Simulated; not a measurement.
# Band gap of PtS2 (1T monolayer) from density functionals to GW, part 2 of 2

Wanted: a ladder of band gaps for PtS2 (1T monolayer), from density functionals to G0W0.

Density functionals, hybrids and G0W0, plane waves, PAW. Known limits of the many-body steps: finite bands, screening cutoff and k mesh; no spin-orbit coupling in G0W0; no spin polarisation.

So far. Step 3 (PBE+SOC on the 6×6×1 mesh): Over mesh and listed points the gap is 1.779 eV, from k = (0.150, 0.000, 0.000) to k = (0.250, 0.000, 0.000). The least direct gap found is 1.860 eV, at k = (0.200, 0.000, 0.000). On the 6×6×1 mesh alone the same run gives 2.019 eV, so that mesh misses an edge of PBE+SOC: 2.019 − 1.779 = +0.240 eV.

### 5. G0W0@PBE, 6×6×1 mesh, 451 empty bands, screening to 75 eV, PAW set soft_1 files

G0W0 replaces the xc potential by a self-energy built once from the orbitals of the start. Levels are corrected in the window of bands that the input names, at points of the mesh.

This step: G0W0 on PBE, plane waves, PAW; PAW set soft_1.

File input.yaml:

```yaml
crystal:
  lattice:
    - [3.5414836412, 0.0, 0.0]
    - [-1.7707418206, 3.0670148003, 0.0]
    - [0.0, 0.0, 28.2]
  atoms:
    - { symbol: Pt, position: [0.0, 0.0, 0.5] }
    - { symbol: S, position: [0.3333333333, 0.6666666667, 0.5440355586] }
    - { symbol: S, position: [0.6666666667, 0.3333333333, 0.4559644414] }
  periodic: [true, true, false]
kpoints:
  mp_grid: { grid: [6, 6, 1] }
hamiltonian:
  xc: pbe
  pseudopotentials: { kind: paw, paw: { folder: soft_1 } }
scf:
  occupations: { method: fixed }
  convergence: { dr2_threshold: 1.0e-10 }
gw:
  n_empty_bands: 451
  ecut_chi: 75.0
  qp_bands: [v2, c2]
  qp_kpoints: band_edges
  screening: { model: contour_deformation }
```

Command:

```
> dft run input.yaml --threads 4 --pin off --max-ram 17510MiB --backend cpu --events-out ev --progress --plain --runs-dir out
```

Numbers of over 12 decimals in the logs are rounded to 6 here.

The program printed:

```text
[...]
Crystal: 3 atoms, lattice volume = 306.302 Å³
Basis set: ecut = 420 eV, 5945 PW (Γ)
Bands: 19, of which v1, the nominal top of the filled ones, is band 15 counted from 1 (14 counted from 0)
Symmetry: 12 space group operations
[...]
k-points: 7 of 36
[...]
1    17     -3.4440   -16.3573    -3.2174   -20.3067  0.7044    -2.6866    -2.7119  root
[...]
6    14     -7.0465   -25.6496     3.4836   -21.7720  0.7029    -7.4466    -7.4405  root
     6    15     -7.0465   -25.6496     3.4836   -21.7720  0.7029    -7.4466    -7.4405  root
     6    16     -4.1750   -16.2100    -3.1321   -20.0417  0.7195    -3.4579    -3.4754  root
     6    17     -4.1750   -16.2100    -3.1321   -20.0417  0.7195    -3.4579    -3.4754  root
[key lines of the parts left out:]
SCF converged after 11 iterations
Free energy (F): -14329.938232 eV
Fermi energy:    -6.361809 eV
```

Elapsed: 1.9 min, on 4 threads of Arm Neoverse V1, shared host; peak memory 2.5 GiB.

Numbers from this step:

| Quantity | Value |
| --- | --- |
| bands summed | 466 |
| plane waves in the screening matrix | 477 |
| G0W0 gap over the corrected points | 3.121 eV |
| k of the valence top | 0.1667, 0.1667, 0 |
| k of the conduction bottom | 0, 0.1667, 0 |
| starting gap on the mesh | 2.081 eV |
| Z at the valence top | 0.7134 |
| Z at the conduction bottom | 0.7282 |
| least direct G0W0 gap over the corrected points | 3.128 eV |

Over 6 of 7 irreducible mesh points the G0W0 gap is 3.121 eV, from k = (0.167, 0.167, 0.000) to k = (0.000, 0.167, 0.000). The PBE gap of this run on the mesh is 2.081 eV. The two states that bound the G0W0 gap lie that far apart at the start, so the correction of the gap is 3.121 − 2.081 = +1.040 eV.

### 6. All levels together

Each gap is the least one over the points named; times are wall times on shared hosts, not benchmarks. A G0W0 time includes the run's own self-consistent start. Runs with listed points see these and the mesh alone, so an edge that moves elsewhere is missed. Rows marked * are further runs, not shown as steps, whose inputs differ from the G0W0 step on the same start in the columns given; solver thresholds can differ too.

```
    level   mesh       files, cutoff  bands summed, screening                          points  gap (eV)            valence top      conduction bottom  least direct gap (eV)     time
      PBE  6×6×1  soft_1 PAW, 420 eV                        -                   mesh and path     1.819  (0.150, 0.000, 0.000)  (0.250, 0.000, 0.000)                  1.939    2.3 s
  PBE+SOC  6×6×1  soft_1 PAW, 420 eV                        -          mesh and listed points     1.779  (0.150, 0.000, 0.000)  (0.250, 0.000, 0.000)                  1.860    9.5 s
    HSE06  6×6×1  soft_1 PAW, 420 eV                        -          mesh and listed points     2.674  (0.167, 0.167, 0.000)  (0.250, 0.000, 0.000)                  2.854     62 s
G0W0@PBE*  6×6×1  soft_1 PAW, 420 eV               197, 41 eV  6 of 7 irreducible mesh points     3.081  (0.167, 0.167, 0.000)  (0.000, 0.167, 0.000)                  3.105     25 s
 G0W0@PBE  6×6×1  soft_1 PAW, 420 eV               466, 75 eV  6 of 7 irreducible mesh points     3.121  (0.167, 0.167, 0.000)  (0.000, 0.167, 0.000)                  3.128  1.9 min
```

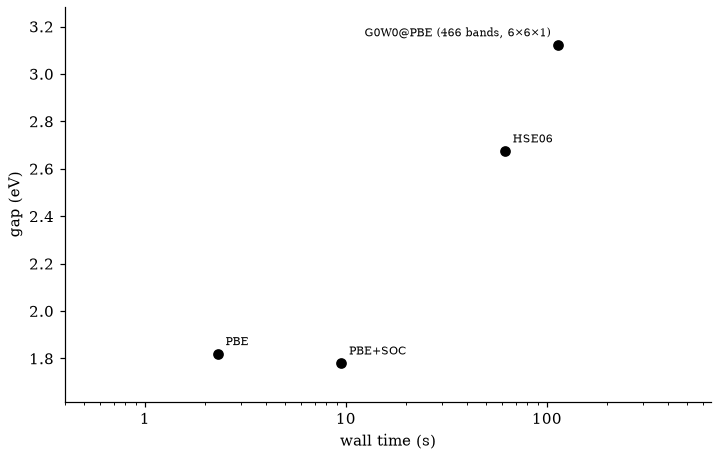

Gap against wall time for the runs shown as steps.

### 7. Results

```json
{
  "PBE, over mesh and path": "1.819 eV",
  "PBE+SOC, over mesh and listed points": "1.779 eV",
  "HSE06, over mesh and listed points": "2.674 eV",
  "G0W0@PBE (466 bands, 6×6×1), over 6 of 7 irreducible mesh points": "3.121 eV",
  "known limits": "finite bands, screening cutoff and k mesh; no spin-orbit coupling in G0W0; no spin polarisation"
}
```

**Reading.** The rows run from 1.779 eV (PBE+SOC) to 3.121 eV (G0W0@PBE (466 bands, 6×6×1)). They differ in bands and screening cutoff of G0W0 and the points over which the gap was sought as well as in level, so only pairs that share these are like for like. PBE+SOC against PBE: 1.779 − 1.819 = −0.040 eV, with the same mesh, set of files (read in its fully relativistic form for the spin-orbit run) and cutoff, and both edges at the same k points. The spin-orbit run sees mesh and listed points alone, so its gap is an upper bound: the coupling can move an edge off these points, and the change over the zone, its sign included where it is small, is not known. G0W0@PBE (466 bands, 6×6×1) moves the gap of its own start on the mesh by 3.121 − 2.081 = +1.040 eV, between the same two levels. Over mesh and path, PBE puts the valence top at k = (0.150, 0.000, 0.000) and conduction bottom at k = (0.250, 0.000, 0.000), where no G0W0 correction was computed. The G0W0 gap over the whole zone is therefore not known from this run; at its settings it can only be equal to or under the 3.121 eV found, and no correction is carried over from another point. For the start itself the gap is 1.819 eV over mesh and path and 2.081 eV on the mesh of the G0W0 run. What spin-orbit coupling does to the G0W0 levels was not computed, so no sum with the G0W0 gap is formed. For G0W0@PBE: from 197 bands and 41 eV to 466 bands and 75 eV the gap moves by 3.121 − 3.081 = +0.040 eV; bands and screening cutoff rise together, so their parts are not told apart. Two runs can't test a law of convergence, so the limit is not known. The G0W0 runs are scalar-relativistic. The runs have no spin polarisation, and the cell holds Pt; whether a magnetic state lies lower is not shown here. Where d states form a band edge, one-shot GW is known to depend on its start; the orbital character of the edges was not analysed here. No pair of G0W0 runs that differ in the mesh alone is shown (6×6×1 is a supercell whose nearest images lie 21 Å apart), so the error from the mesh is not known here. G0W0 is shown with one set of atomic data (soft_1 PAW), so the error from the files is not known here.

[Paths, hosts, dates, memory and timing lines, banners, echoed tables and standing remarks are left out of the program output.]

[Logs are printed without paths, hosts, clocks, repeated set-up lines and the standing remarks that a program may print on its own settings, such as how far it seeks lower states.]

[Runs of the session that timed out or met a known fault of the program may be left out.]

[Cells called generated may have been cut or substituted from an entry of the Crystallography Open Database or the Materials Project.]

[Hosts, paths, dates, database ids (printed as entryN), source tags and the programs' standing remarks are cut or masked in the printed files.]
